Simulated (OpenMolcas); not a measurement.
# A workflow on doublet [AlH3]+

We compute the energy (ROHF/pcseg-0), then a single-point energy (CASSCF(7,7)/pcseg-0) of doublet [AlH3]+. 

The calculation is run with OpenMolcas 26.06.

## 1. The molecule

[AlH3]+ has 4 atoms, charge +1, and is taken as a doublet. SMILES of the parent species: `[AlH3]`. The shape is that of a PBE0-D4/def2-TZVP optimisation. That shape belongs to the parent species and isn't relaxed for this state.

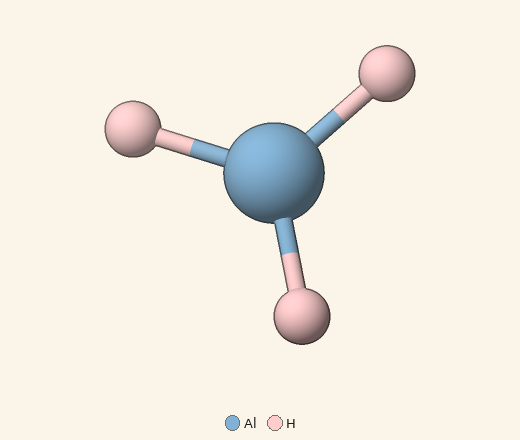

The structure, seen from a chosen angle (aluminium light blue, hydrogen pink).

## 2. The energy at ROHF/pcseg-0 (run 1)

File step1.input:

```
>>> EXPORT MOLCAS_PRINT=2

&GATEWAY
 BASLIB=$CurrDir
 COORD
 4
 angstrom
 Al       0.013700      -0.014800      -0.005100
 H        0.633200       0.670900       1.283600
 H       -1.340800      -0.832000       0.105100
 H        0.749400       0.115700      -1.403900
 BASIS=pcseg-0
 GROUP=NoSym

&SEWARD

&SCF
 UHF
 CHARGE=1
 SPIN=2
 PRORBITALS=1 1

&RASSCF
 FILEORB=$Project.UnaOrb
 SPIN=2
 NACTEL=1 0 0
 INACTIVE=7
 RAS2=1
 OUTORBITALS=Canonical
 ORBLISTING=Nothing
```

The basis set pcseg-0 is read from a file made from the Basis Set Exchange's data (not shown).

Started as:

```
$ export MOLCAS_MEM=1860
$ pymolcas step1.input > step1.log
```

The program printed:

```text
--- Start Module: gateway ---

                                              &GATEWAY

                       available to each process: 1.9 GB of memory, 1 thread

 Basis Set     1 Label: AL.PCSEG-0
 Basis set is read from library:.
 basistype.tbl is not found

 Basis Set     2 Label: H.PCSEG-0
 Basis set is read from library:.
 basistype.tbl is not found

++    Symmetry information:
      ---------------------

                    Character Table for C1

                             E
                    a        1  x, y, xy, Rz, z, xz, Ry, yz, Rx, I
--

++    Basis set information:
      ----------------------

      Basis set label: AL.PCSEG-0.........

      Electronic valence basis set:
      ------------------
      Associated Effective Charge  13.000000 au
      Associated Actual Charge     13.000000 au
      Nuclear Model: Point charge

      Shell  nPrim  nBasis  Cartesian Spherical Contaminant
         s       9       4        X
         p       6       3        X

      Basis set label: H.PCSEG-0.........

      Electronic valence basis set:
      ------------------
      Associated Effective Charge   1.000000 au
      Associated Actual Charge      1.000000 au
      Nuclear Model: Point charge

      Shell  nPrim  nBasis  Cartesian Spherical Contaminant
         s       3       2        X
--

[... 93 lines left out ...]
      Nuclear repulsion energy =   13.59219081
[... 42 lines left out ...]
                               UHF SCF        iterations: Energy and convergence statistics
[... 30 lines left out ...]
 *                                             SCF/KS-DFT Program, Final results                                             *
[... 74 lines left out ...]
      Title: Natural orbitals
[... 54 lines left out ...]
      Nuclear repulsion energy =   13.59219081
[... 67 lines left out ...]
                                         RASSCF iterations: Energy and convergence statistics
[... 17 lines left out ...]
      Note: transformation to natural orbitals
[... 3 lines left out ...]
      energy=    -242.893663
[... 3 lines left out ...]
      Natural orbitals and occupation numbers for root  1
[... 6 lines left out ...]
++    Final optimization conditions:
[... 13 lines left out ...]
      Final state energy(ies):
[... 3 lines left out ...]
      Von Neumann Entropy (Root   1) =  0.50000
[... 20 lines left out ...]
      Expectation values of various properties for root number:  1
      -----------------------------------------------------------

++    Molecular properties:
      ---------------------

      Charge (e):
                      =    1.0000
      Dipole Moment (debye):
      Origin of the operator (angstrom)=    0.0137   -0.0148   -0.0051
                   X=  1.2761E+00               Y=  2.2816E-01               Z= -2.4285E+00           Total=  2.7528E+00
      Center of Charge (angstrom)
                     X=    0.27940803               Y=    0.03266746               Z=   -0.51069102
      Quadrupole Moment (debye*angstrom):
      Origin of the operator (angstrom)=    0.0137   -0.0148   -0.0051
                  XX= -1.2767E+01              XY= -2.2810E+00              XZ= -2.0094E+00              YY= -1.1602E+01
                  YZ= -1.4092E+00              ZZ= -1.0540E+01
      In traceless form (debye*angstrom)
                  XX= -1.6960E+00              XY= -3.4216E+00              XZ= -3.0141E+00              YY=  5.1374E-02
                  YZ= -2.1138E+00              ZZ=  1.6446E+00
--

      Mulliken spin population analysis for root number:  1
      ---------------------------------------------------

++    Molecular charges:
      ------------------

      Mulliken spin population per centre
      ---------------------------

                AL1     H2      H3      H4
      Total    0.0946  0.0404  0.0404  0.8246

      Total electronic spin=    1.000000
--

      Canonical orbitals are written to the RASORB file
      Natural orbitals for root   1 are written to the RASORB.1 file
      Spin density orbitals for root   1 are written to the SPDORB.1 file

--- Stop Module: rasscf /rc=_RC_ALL_IS_WELL_ ---

.##################.
.# Happy landing! #.
.##################.

    Timing: Wall=2.33 User=1.89 System=0.43
```

Wall time 2.6 s (1 thread of Arm Neoverse V1, shared host); peak memory 0.37 GiB.

## 3. The energy at CASSCF(7,7)/pcseg-0 (run 2)

File step2.input:

```
* AlH3 CASSCF

&gateway
 baslib=$CurrDir
 coord
 4
 angstrom
 Al       0.013700      -0.014800      -0.005100
 H        0.633200       0.670900       1.283600
 H       -1.340800      -0.832000       0.105100
 H        0.749400       0.115700      -1.403900
 basis=pcseg-0
 group=NoSym

&seward

&rasscf
 fileorb=$CurrDir/step1.RasOrb
 alter=1
 1 5 12
 spin=2
 nactel=7 0 0
 inactive=4
 ras2=7
 orblisting=Nothing
```

The basis set pcseg-0 is read from a file made from the Basis Set Exchange's data (not shown).

Started as:

```
$ export MOLCAS_MEM=1860
$ pymolcas step2.input > step2.log
```

The program printed:

```text
--- Start Module: gateway ---

                                              &GATEWAY

                       available to each process: 1.9 GB of memory, 1 thread

 Basis Set     1 Label: AL.PCSEG-0
 Basis set is read from library:.
 basistype.tbl is not found

 Basis Set     2 Label: H.PCSEG-0
 Basis set is read from library:.
 basistype.tbl is not found

++    Symmetry information:
      ---------------------

                    Character Table for C1

                             E
                    a        1  x, y, xy, Rz, z, xz, Ry, yz, Rx, I
--

++    Basis set information:
      ----------------------

      Basis set label: AL.PCSEG-0.........

      Electronic valence basis set:
      ------------------
      Associated Effective Charge  13.000000 au
      Associated Actual Charge     13.000000 au
      Nuclear Model: Point charge

      Shell  nPrim  nBasis  Cartesian Spherical Contaminant
         s       9       4        X
         p       6       3        X

      Basis set label: H.PCSEG-0.........

      Electronic valence basis set:
      ------------------
      Associated Effective Charge   1.000000 au
      Associated Actual Charge      1.000000 au
      Nuclear Model: Point charge

      Shell  nPrim  nBasis  Cartesian Spherical Contaminant
         s       3       2        X
--

[... 93 lines left out ...]
      Nuclear repulsion energy =   13.59219081
[... 76 lines left out ...]
 ###    WARNING: Large orbital rotation.                                     ###
[... 3 lines left out ...]
 ###    WARNING: Large orbital rotation.                                     ###
[... 3 lines left out ...]
 ###    WARNING: Large orbital rotation.                                     ###
[... 3 lines left out ...]
 ###    WARNING: Large orbital rotation.                                     ###
[... 3 lines left out ...]
 ###    WARNING: Large orbital rotation.                                     ###
[... 3 lines left out ...]
        No convergence in the CI section: MAXJT will be increased to                    36
[... 3 lines left out ...]
 ###    ERROR: Rasscf and CI energies differ.                                ###
[... 5 lines left out ...]
 Severe convergence problems. Maybe the active
[... 12 lines left out ...]
      Note: transformation to natural orbitals
      has been made, which may change the order of the CSFs.

      printout of CI-coefficients larger than  0.05 for root  1
      energy=    -225.249838
      conf/sym  1111111     Coeff  Weight
             1  222u000  -0.12559 0.01577
             4  u222000  -0.05130 0.00263
             6  22200u0   0.23372 0.05462
[... 69 lines of this table left out ...]
           768  u0u0d22   0.05043 0.00254

      Natural orbitals and occupation numbers for root  1
      sym 1:   0.999924   1.999309   1.999820   0.000556   0.000154   1.999999   0.000239

      ************************************************************************************************************************
      *                                                    Final results                                                     *
      ************************************************************************************************************************

      Average orbitals are written to the RASORB file
 ###############################################################################
 ###    Location: get_dArray                                                 ###
 ###    Data not defined: Last energies                                      ###
 ###############################################################################

--- Stop Module: rasscf /rc=-6 ---
--- Module rasscf spent 1 second ---

.########################.
.# Non-zero return code #.
.########################.

    Timing: Wall=1.94 User=1.52 System=0.42
```

Run time: 2.2 s. Hardware: 1 thread of Arm Neoverse V1, shared host; peak memory 0.37 GiB.

The job broke off with an error.

## 4. What came out

```
                         quantity                value
run 1, ROHF/pcseg-0: total energy        -242.89366 Eh
       run 2, CASSCF(7,7)/pcseg-0  no result (crashed)
```

1 of the 2 runs gave no usable result.
